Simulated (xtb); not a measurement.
# GFN1-xTB run of HfH2IO2F (SMILES [OH][Hf]([OH])([F])[I])

What is the vertical singlet–triplet gap of HfH2IO2F at GFN1-xTB? 

Program for the calculation: xtb 6.7.1.

2 further runs of the same task are left out: 2 set aside as unsound or not needed.

## 1. The system as given

HfH2IO2F: 7 atoms, total charge 0, spin state singlet. SMILES: `[OH][Hf]([OH])([F])[I]`. The shape is that of a PBE0-D4/def2-TZVP optimisation. This is one conformer, not always the lowest.

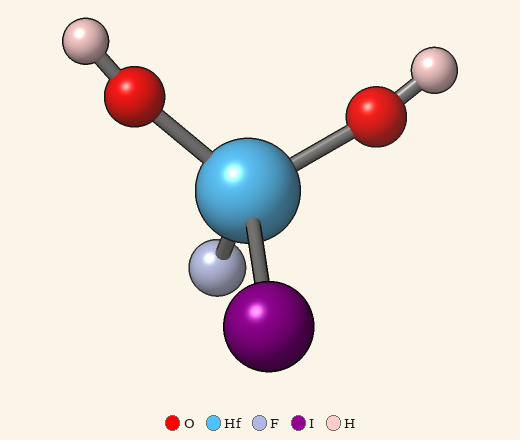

Viewed from a chosen angle; oxygen red, hafnium blue, fluorine light blue, iodine purple, hydrogen pink.

## 2. Energy and gradient at GFN1-xTB

The input, struc.xyz:

```xyz
7
FH2HfIO2
O      0.25730000     1.12820000     1.23630000
Hf    -0.05950000    -0.39730000     0.14970000
O      0.40600000    -0.06630000    -1.66190000
F      1.02140000    -1.82730000     0.79460000
I     -2.70890000    -1.09400000     0.30090000
H      0.46490000     1.95580000     1.65740000
H      0.68000000     0.23270000    -2.52270000
```

On the command line:

```bash
xtb struc.xyz --gfn 1 --grad > run.log 2> xtb.err
```

Log:

```text
* xtb version 6.7.1
[...]
          :  # basis functions                  36          :
[...]
          :  # electrons                        32          :
[...]
          :  Hamiltonian                  GFN1-xTB          :
[...]
          :  net charge                          0          :
          :  unpaired electrons                  0          :
[...]
   *** convergence criteria satisfied after 22 iterations ***
[...]
         ::                     SUMMARY                     ::
         :::::::::::::::::::::::::::::::::::::::::::::::::::::
         :: total energy             -20.920305130122 Eh    ::
         :: gradient norm              0.037291217038 Eh/a0 ::
         :: HOMO-LUMO gap              3.260610922747 eV    ::
         ::.................................................::
         :: SCC energy               -20.998712702408 Eh    ::
         :: -> electrostatic           0.241053195657 Eh    ::
         :: repulsion energy           0.080501984640 Eh    ::
         :: dispersion energy         -0.002094412270 Eh    ::
         :: halogen bond corr.        -0.000000000084 Eh    ::
         :: add. restraining           0.000000000000 Eh    ::
         :: total charge              -0.000000000000 e     ::
         :::::::::::::::::::::::::::::::::::::::::::::::::::::
[...]
        16        2.0000           -0.4127557             -11.2317 (HOMO)
        17                         -0.2929305              -7.9710 (LUMO)
[...]
     #   Z sym  total        # sym  WBO       # sym  WBO       # sym  WBO
 ---------------------------------------------------------------------------
     1   8 O    1.936 --     2 Hf   1.045     6 H    0.817
     2  72 Hf   4.329 --     5 I    1.291     3 O    1.045     1 O    1.045
                             4 F    0.874
     3   8 O    1.936 --     2 Hf   1.045     7 H    0.817
     4   9 F    0.953 --     2 Hf   0.874
     5  53 I    1.387 --     2 Hf   1.291
     6   1 H    0.862 --     1 O    0.817
     7   1 H    0.862 --     3 O    0.817
 ---------------------------------------------------------------------------
[...]
          | TOTAL ENERGY              -20.920305130122 Eh   |
          | GRADIENT NORM               0.037291217038 Eh/α |
          | HOMO-LUMO GAP               3.260610922747 eV   |
           -------------------------------------------------
[...]
```

Standard error:

```text
normal termination of xtb
```

It took 0.042 s on 1 thread of Intel Xeon Platinum 8488C (Sapphire Rapids), shared host.

## 3. The triplet at the same level

The input, mol.xyz:

```xyz
7

O      0.257300     1.128200     1.236300
Hf    -0.059500    -0.397300     0.149700
O      0.406000    -0.066300    -1.661900
F      1.021400    -1.827300     0.794600
I     -2.708900    -1.094000     0.300900
H      0.464900     1.955800     1.657400
H      0.680000     0.232700    -2.522700
```

On the command line:

```bash
xtb mol.xyz --grad --gfn 1 --chrg 0 --uhf 2 > mol.out 2> xtb.err
```

Log:

```text
* xtb version 6.7.1
[...]
          :  # basis functions                  36          :
[...]
          :  # electrons                        32          :
[...]
          :  Hamiltonian                  GFN1-xTB          :
[...]
          :  net charge                          0          :
          :  unpaired electrons                  2          :
[...]
   *** convergence criteria satisfied after 49 iterations ***
[...]
         ::                     SUMMARY                     ::
         :::::::::::::::::::::::::::::::::::::::::::::::::::::
         :: total energy             -20.746271739696 Eh    ::
         :: gradient norm              0.053951634161 Eh/a0 ::
         :: HOMO-LUMO gap              0.120660703449 eV    ::
         ::.................................................::
         :: SCC energy               -20.824679311982 Eh    ::
         :: -> electrostatic           0.211450737602 Eh    ::
         :: repulsion energy           0.080501984640 Eh    ::
         :: dispersion energy         -0.002094412270 Eh    ::
         :: halogen bond corr.        -0.000000000084 Eh    ::
         :: add. restraining           0.000000000000 Eh    ::
         :: total charge               0.000000000003 e     ::
         :::::::::::::::::::::::::::::::::::::::::::::::::::::
[...]
        17        0.9116           -0.2470625              -6.7229 (HOMO)
        18        0.0884           -0.2426283              -6.6023 (LUMO)
[...]
     #   Z sym  total        # sym  WBO       # sym  WBO       # sym  WBO
 ---------------------------------------------------------------------------
     1   8 O    1.801 --     2 Hf   0.866     6 H    0.832
     2  72 Hf   3.199 --     3 O    0.866     1 O    0.866     5 I    0.741
                             4 F    0.658
     3   8 O    1.801 --     2 Hf   0.866     7 H    0.832
     4   9 F    0.762 --     2 Hf   0.658
     5  53 I    0.906 --     2 Hf   0.741
     6   1 H    0.871 --     1 O    0.832
     7   1 H    0.871 --     3 O    0.832
 ---------------------------------------------------------------------------
[...]
          | TOTAL ENERGY              -20.746271739696 Eh   |
          | GRADIENT NORM               0.053951634161 Eh/α |
          | HOMO-LUMO GAP               0.120660703449 eV   |
           -------------------------------------------------
[...]
```

Standard error:

```text
normal termination of xtb
```

It took 0.05 s on 1 thread of Intel Xeon Platinum 8488C (Sapphire Rapids), shared host.

## 4. Outcome

Level: GFN1-xTB.

```
                                        quantity         value
                           singlet: total energy  -20.92031 Eh
                          singlet: dipole moment        3.91 D
                            singlet: HOMO energy     -11.23 eV
                            singlet: LUMO energy      -7.97 eV
                          singlet: HOMO–LUMO gap       3.26 eV
                      singlet: dispersion energy  -5.50 kJ/mol
               singlet: largest force on an atom    0.989 eV/Å
                           triplet: total energy  -20.74627 Eh
                          triplet: dipole moment        3.69 D
            triplet: HOMO energy (partly filled)      -6.72 eV
                            triplet: LUMO energy      -6.60 eV
                      triplet: dispersion energy  -5.50 kJ/mol
               triplet: largest force on an atom    1.890 eV/Å
vertical energy of the triplet above the singlet      4.736 eV
```

What this shows: The method runs without spin polarisation, so open shells lack the exchange term that lowers high spin: such gaps come out too high and can have the wrong sign. The largest force (singlet) is 0.99 eV/Å: the shape isn't a stationary point for this species at this level. At this shape the triplet lies 4.74 eV (457 kJ/mol) above the singlet. Mulliken charges (triplet) run from -0.72 on O1 to +1.12 on Hf2.
